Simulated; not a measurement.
# C2H8FNOSi: molecular dynamics, part 2 of 2

Purpose: to follow the molecule's vibrations and see whether its bonds hold. The start is relaxed first. Runs: 400 steps of 1 fs under a Nosé-Hoover thermostat at 300 K; 40 steps of 2.5 fs under a Nosé-Hoover thermostat at 300 K. SMILES of the start: CO[SiH](N)CF.

RHF/STO-3G. Earlier steps stand in the parts before.

## (6) What the atoms did

The trajectory, every 16 steps (energies from step 0):

```csv
time (fs),T (K),potential energy change (meV/atom),conserved energy change (meV/atom)
0.0,300,0.0,0.00
16.0,172,14.8,0.38
32.0,139,19.1,0.48
48.0,163,17.5,0.54
64.0,147,20.9,0.67
80.0,126,25.0,0.77
96.0,121,28.0,0.92
112.0,176,23.9,0.75
128.0,197,23.5,0.55
144.0,263,17.8,0.37
160.0,238,22.5,0.49
176.0,211,27.2,0.64
192.0,264,22.8,0.64
208.0,234,27.8,0.92
224.0,182,35.2,1.07
240.0,166,39.2,1.40
256.0,263,30.2,1.02
272.0,294,29.2,1.10
288.0,332,27.2,0.85
304.0,261,37.2,0.81
320.0,364,27.9,0.58
336.0,391,26.6,0.32
352.0,316,37.4,0.91
368.0,240,47.9,1.49
384.0,292,44.0,1.74
400.0,369,36.4,1.16
```

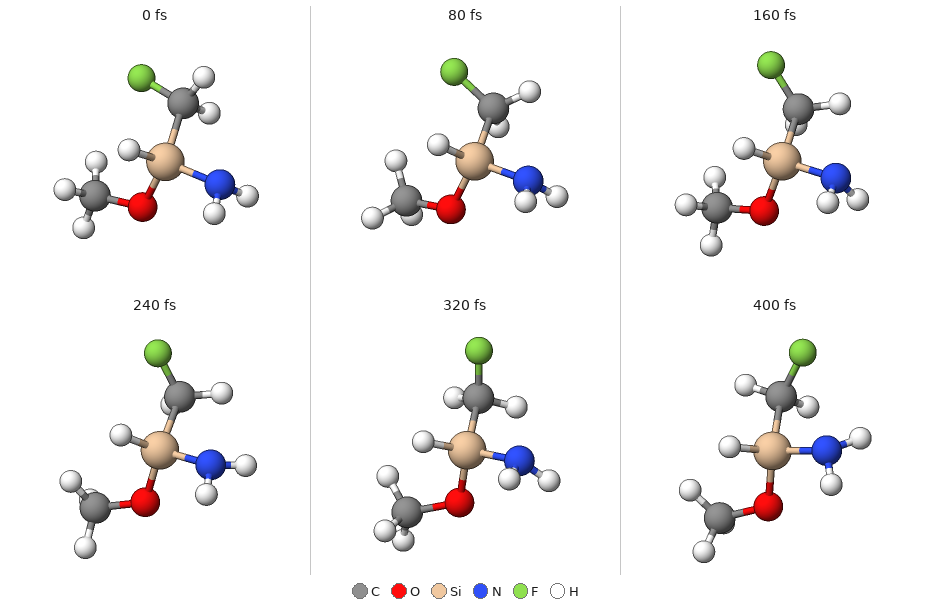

Six frames of the run, seen from a chosen angle. Sticks join atoms within a bonding distance in each frame.

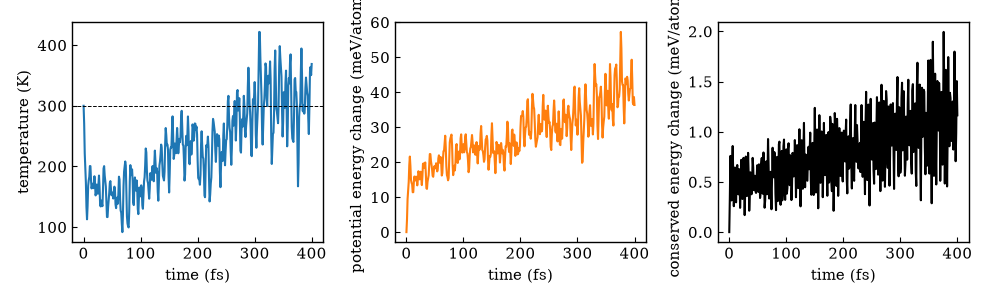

Time series of the run, each on its own scale. The dashed line is the set temperature.

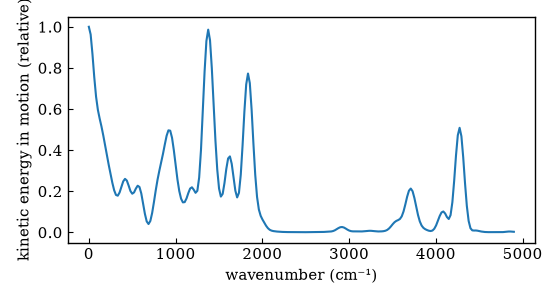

Power spectrum of the mass-weighted velocities; a run of 400 fs resolves no finer than about 170 cm⁻¹.

Maxima of the velocity power spectrum (cm⁻¹, relative height; resolution about 170 cm⁻¹): 420 (26), 920 (50), 1380 (99), 1630 (37), 1830 (77), 4270 (51).

## (7) Frames from the trajectory

Positions (Å) and forces (eV/Å):

```xyz
14
time_fs=57.0 T=131 dE=0.3073
C    -0.996   -1.323    1.412    0.445    0.604   -0.629
O     0.313   -0.987    0.862   -1.278   -0.584    0.976
Si    0.497    0.481    0.076   -0.363    0.053   -1.273
N     2.122    0.606   -0.497   -0.543   -1.077   -1.961
C    -0.670    0.489   -1.458   -0.059    0.051    2.277
F    -1.938    1.027   -1.138    0.982   -0.564   -0.594
H    -1.273   -2.358    1.145    0.472    0.358    0.426
H    -1.821   -0.708    1.047    0.068    0.226   -0.515
H    -1.052   -1.174    2.500    0.528   -0.491   -0.093
H     0.270    1.638    0.869   -0.170   -0.133    0.362
H     2.830    0.716    0.194    1.052    0.158    1.024
H     2.474   -0.079   -1.207   -0.697    0.873    1.104
H    -0.751   -0.553   -1.792   -0.335    0.303   -0.377
H    -0.177    1.079   -2.217   -0.102    0.222   -0.728
14
time_fs=114.0 T=160 dE=0.3629
C    -0.879   -1.346    1.406   -3.060   -0.206    1.127
O     0.365   -1.016    0.921    1.804    0.934   -1.501
Si    0.434    0.414    0.057    0.948    0.628    0.034
N     2.071    0.649   -0.483    0.002    1.219    1.232
C    -0.742    0.416   -1.409    0.241   -0.232   -0.118
F    -1.865    1.199   -1.227   -0.532    0.858    0.250
H    -1.048   -2.400    1.209   -0.229   -0.559    0.438
H    -1.792   -0.836    1.016    1.065   -0.052   -0.378
H    -0.942   -1.139    2.479    0.099   -0.498    0.267
H     0.045    1.473    0.919    0.158    0.209    0.090
H     2.713    1.062    0.226   -0.693   -0.588   -0.830
H     2.550   -0.123   -0.925    0.166   -0.548   -0.183
H    -1.117   -0.598   -1.500    0.242   -0.609   -0.830
H    -0.229    0.742   -2.335   -0.212   -0.555    0.403
14
time_fs=171.0 T=281 dE=0.2651
C    -0.775   -1.410    1.570    0.390   -0.233    0.091
O     0.393   -1.111    0.776   -0.912   -0.506    1.405
Si    0.370    0.423    0.106    0.900   -0.746   -0.636
N     1.977    0.667   -0.464    0.930    1.430    1.410
C    -0.774    0.365   -1.383   -0.989    1.203   -0.373
F    -1.773    1.340   -1.347   -0.407    0.214    0.473
H    -0.662   -2.319    2.191    0.547    0.589   -0.389
H    -1.635   -1.607    0.951   -0.646   -0.134   -0.649
H    -1.081   -0.595    2.232    0.269    0.049    0.218
H     0.048    1.451    1.029   -0.182    0.027    0.135
H     2.693    0.929    0.252   -1.052   -0.395   -0.983
H     2.403    0.003   -1.090    0.022   -0.587   -0.376
H    -1.282   -0.590   -1.548    0.487   -0.302    0.107
H    -0.210    0.623   -2.273    0.643   -0.610   -0.433
14
time_fs=229.0 T=265 dE=0.3694
C    -0.667   -1.485    1.747   -0.007   -0.098   -0.510
O     0.373   -1.161    0.814   -0.339    0.159    0.441
Si    0.314    0.342    0.064   -1.272   -0.524   -0.348
N     1.875    0.773   -0.432    0.078   -0.128   -2.454
C    -0.775    0.365   -1.496   -1.430    1.251   -0.044
F    -1.658    1.498   -1.392    1.247   -1.727   -0.454
H    -0.257   -1.974    2.617    0.618   -0.909    0.182
H    -1.393   -2.164    1.269    0.066    0.283    0.374
H    -1.206   -0.663    2.220   -0.229    0.624   -0.739
H    -0.249    1.258    0.996    0.159    0.157    0.028
H     2.580    0.673    0.255    1.539   -0.117    1.110
H     2.226    0.384   -1.338   -0.524    0.524    1.421
H    -1.389   -0.540   -1.621    0.053    0.195    0.388
H    -0.213    0.427   -2.445    0.041    0.309    0.605
14
time_fs=286.0 T=277 dE=0.4612
C    -0.541   -1.574    1.766   -0.123   -0.874    1.625
O     0.334   -1.197    0.761    1.157    0.480   -1.892
Si    0.297    0.357    0.102   -0.452   -0.209    0.680
N     1.889    0.789   -0.404   -0.035    1.562    2.215
C    -0.957    0.397   -1.317    2.285   -3.146   -0.966
F    -1.598    1.551   -1.631   -0.848    1.334    0.056
H    -0.112   -2.432    2.297   -0.265   -0.682   -0.712
H    -1.562   -1.826    1.433    0.278    0.188    0.153
H    -0.571   -0.883    2.597   -0.765    1.230    0.147
H    -0.126    1.212    1.158    0.185    0.332   -0.048
H     2.497    1.118    0.382   -0.732   -0.565   -1.302
H     2.437    0.227   -1.021    0.398   -0.857   -0.686
H    -1.635   -0.449   -1.135   -0.542    0.584    0.089
H    -0.388    0.032   -2.216   -0.543    0.622    0.640
14
time_fs=343.0 T=365 dE=0.4322
C    -0.521   -1.596    1.761    2.466    0.162   -0.461
O     0.431   -1.214    0.705   -1.324   -1.329    1.583
Si    0.218    0.356    0.162   -0.034   -0.367   -0.870
N     1.720    0.925   -0.491    0.514    1.151    1.640
C    -1.080    0.289   -1.214   -0.212   -1.913    1.894
F    -1.304    1.545   -1.681   -0.550    1.587   -1.173
H    -0.855   -2.625    1.752    0.118   -0.602   -1.034
H    -1.395   -0.994    1.765   -1.251    0.855    0.129
H    -0.038   -1.517    2.737    0.044    0.505    0.160
H    -0.319    1.176    1.188    0.411    0.301    0.180
H     2.413    1.277    0.203   -0.891   -0.353   -0.704
H     2.244    0.360   -1.144   -0.127   -0.581   -0.423
H    -2.023   -0.157   -0.826    0.504    0.530   -0.072
H    -0.777   -0.415   -1.977    0.332    0.053   -0.847
14
time_fs=400.0 T=369 dE=0.5090
C    -0.425   -1.714    1.750   -0.223    0.039   -0.383
O     0.477   -1.215    0.776    0.192    0.888   -0.191
Si    0.173    0.363    0.252   -0.997   -0.600   -1.041
N     1.563    0.969   -0.543   -1.379    0.372   -1.909
C    -1.192    0.335   -1.098    0.681    2.933   -1.012
F    -1.118    1.569   -1.883   -0.310   -2.616    1.747
H    -0.873   -2.606    1.349   -0.292   -1.043    0.046
H    -1.255   -1.089    2.035   -0.478    0.870   -0.157
H     0.063   -1.937    2.681    0.709   -0.485    0.595
H    -0.109    1.159    1.392   -0.294    0.132    0.060
H     2.359    0.670   -0.044    2.463   -0.422    0.497
H     1.670    0.774   -1.566   -0.019    0.083    1.625
H    -2.200    0.241   -0.686   -0.046   -0.003   -0.061
H    -1.036   -0.489   -1.800   -0.006   -0.149    0.184
```

Reading of run 1. Against a set 300 K the second half averages 279 K with a spread of 58 K. The conserved energy strays from its start by at most 1.99 meV/atom, 7.7 % of the mean kinetic energy, which is poor: the step of 1 fs is too long for the fastest motion. The bonding pattern survives the run.

## (8) Run 2

40 steps of 2.5 fs under a Nosé-Hoover thermostat at 300 K, from the relaxed start.

The input, input.yaml:

```yaml
crystal:
  periodic: [false, false, false]
  atoms:
    - { symbol: C, position_ang: [-1.013245, -1.187871, 1.40062] }
    - { symbol: O, position_ang: [0.255935, -1.025375, 0.776335] }
    - { symbol: Si, position_ang: [0.512328, 0.478271, 0.06973] }
    - { symbol: "N", position_ang: [2.14811, 0.547856, -0.48959] }
    - { symbol: C, position_ang: [-0.616317, 0.71458, -1.425794] }
    - { symbol: F, position_ang: [-1.964832, 0.821912, -1.089308] }
    - { symbol: H, position_ang: [-1.0606, -2.188902, 1.837348] }
    - { symbol: H, position_ang: [-1.850219, -1.094918, 0.698496] }
    - { symbol: H, position_ang: [-1.184655, -0.467728, 2.209778] }
    - { symbol: H, position_ang: [0.296763, 1.509836, 1.027614] }
    - { symbol: H, position_ang: [2.853892, 0.55457, 0.248558] }
    - { symbol: H, position_ang: [2.409966, -0.192882, -1.142759] }
    - { symbol: H, position_ang: [-0.490615, -0.116841, -2.128278] }
    - { symbol: H, position_ang: [-0.309513, 1.618293, -1.964151] }
basis:
  gaussian: { orbitals: STO-3G }
hamiltonian:
  xc: hf
md:
  timestep: 2.5
  n_steps: 40
  ensemble: nvt_nose_hoover
  temperature: 300.0
  initial_velocities: maxwell_boltzmann
  seed: 464452
  nose_hoover: { tau: 300.0, chain_length: 5 }
scf:
  lower_state_search: "off"
```

On the command line:

```console
$ dft run input.yaml --threads 1 --pin off --max-ram 2048MiB --backend cpu --events-out ev --progress --plain --runs-dir out
```

The program printed, shortened:

```text
Warning: RAYON_NUM_THREADS=1 ignored (pool sized by the plan → 1); use --threads N
[...]
Functional definition: HF
[...]
622 factors; integrals over basis functions are off by at most 1.2e-5 eV
[...]
mean field -16074.71561693 eV, -590.7349030888 hartree, gradient 1.1e-6 eV, S^2 0.000000; 0 other end points of the search recorded, 0 dependent functions left out
[...]
reference -16074.71561693 eV, -590.7349030888 hartree; 29, 29 occupied and 13, 13 virtual orbitals, 622 factors
md step     0: t =     0.00 fs  T =   300.0 K  F+E_penalty+E_count = -16074.71561693 eV  E_kin = 0.465336 eV  conserved = -16074.25028094 eV  (25 SCF iters)
[...]
md step    10: t =    25.00 fs  T = 117497.8 K  F+E_penalty+E_count = -16052.23858433 eV  E_kin = 182.253177 eV  conserved = -15860.99972525 eV  (54 SCF iters)
[...]
Atom 5 at    -2.334898     0.862770    -1.692177 Å, force     1.619285     0.219104    -0.097062 eV/Å
Atom 6 at     1.009224    -2.856978    -0.677005 Å, force    -0.974450     2.022780    -0.070484 eV/Å
Atom 7 at    -3.805596    -3.403902    -0.850217 Å, force     0.169003     0.009578     0.006649 eV/Å
Atom 8 at    -9.734749     9.275920    34.092491 Å, force     0.001053    -0.001487    -0.003950 eV/Å
Atom 9 at     0.434852     3.117721     1.670297 Å, force     0.026412     0.172118     1.700093 eV/Å
Atom 10 at    41.056225   -15.907605    23.321873 Å, force    -0.000761    -0.000096    -0.000917 eV/Å
Atom 11 at    13.730626   -39.885587   -45.496626 Å, force     0.000248     0.000503     0.001085 eV/Å
Atom 12 at     0.480951    -4.932629    -0.388802 Å, force     0.013798     1.244928    -0.253899 eV/Å
Atom 13 at    -0.721069     1.995765    -2.251200 Å, force    -0.733589    -1.655812     1.029458 eV/Å
Dipole moment:    -4.172884     5.881840    -2.072305 e Å
Checks for a lower state left out: stability, starts, cluster_reference, orbital_swaps, neighbouring_geometries, increment
```

Run time: 36 s. Hardware: 1 thread of Intel Xeon 6975P-C (Granite Rapids), shared host; peak memory 0.11 GiB.

## (9) Frames and traces

One step in 3; energies are changes from step 0:

```csv
time (fs),T (K),potential energy change (meV/atom),conserved energy change (meV/atom)
0.0,300,0.0,0.00
7.5,148,57.3,40.42
15.0,304,145.8,146.17
22.5,84753,1420.2,10860.02
30.0,93625,1572.8,15215.45
37.5,63747,1691.3,15225.36
45.0,47348,1772.4,15229.22
52.5,36610,1800.9,15250.14
60.0,30252,1743.7,15334.36
67.5,24708,2106.0,15755.12
75.0,125874,3042.4,29168.99
82.5,82958,3474.8,29244.67
90.0,57582,3430.1,29156.52
97.5,47637,4155.5,30640.20
100.0,42906,4158.1,30619.11
```

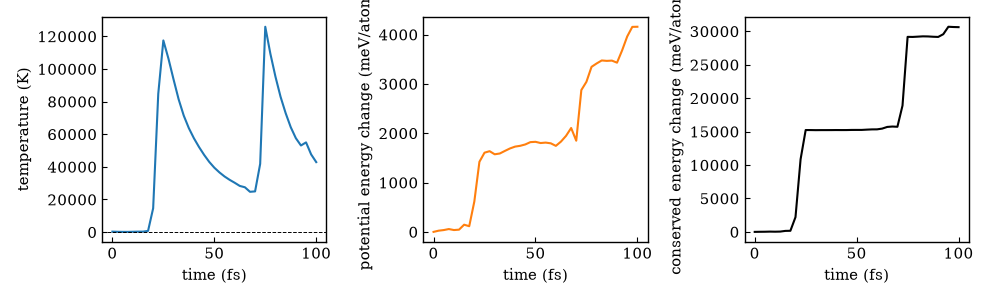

Time series of the run, each on its own scale. The dashed line is the set temperature.

Bonds that form or break, judged by distance (formed within 1.15 times the sum of covalent radii and held on average over 10 fs, broken when stretched by half; pairs already stretched at the start don't count as bonds):

```csv
time (fs),bond,event
22.5,N4–H12,breaks
25.0,N4–H11,breaks
67.5,C1–H9,breaks
75.0,C5–H13,breaks
85.0,N4–H10,forms
87.5,Si3–H10,breaks
95.0,C1–O2,breaks
95.0,C1–H8,breaks
```

Reading of run 2. The run blows up, reaching 125874 K, so it describes no real motion.

## (10) Results

What follows sums up all 2 parts.

| quantity | value |
| --- | --- |
| relaxation of the start | 9 moves, 0.813 eV lower |
| run 1: length | 400 steps of 1 fs |
| run 1: temperature, first and last step | 300 and 369 K |
| run 1: temperature, second half | mean 279 K, from 142 to 422 K |
| run 1: potential energy, second half | +34 meV/atom from this run's first step |
| run 1: largest change of the conserved energy | 1.99 meV/atom |
| run 1: bonds formed or broken | 0 |
| run 2: length | 40 steps of 2.5 fs |
| run 2: temperature, first and last step | 300 and 42906 K |
| run 2: temperature, second half | mean 53657 K, from 24708 to 125874 K |
| run 2: potential energy, second half | +2818 meV/atom from this run's first step |
| run 2: largest change of the conserved energy | 30679.43 meV/atom |
| run 2: bonds formed or broken | 8 |

In words: Mean temperatures of the second halves: 279 K, none that means anything (unstable run). Bonds changed in run 2 (an artefact of the unstable or too long step). Averages from a run of 100 fs with 14 atoms are rough. The nuclei move classically, without zero-point motion, which matters most for hydrogen. In so small a basis the energies are only a sketch.
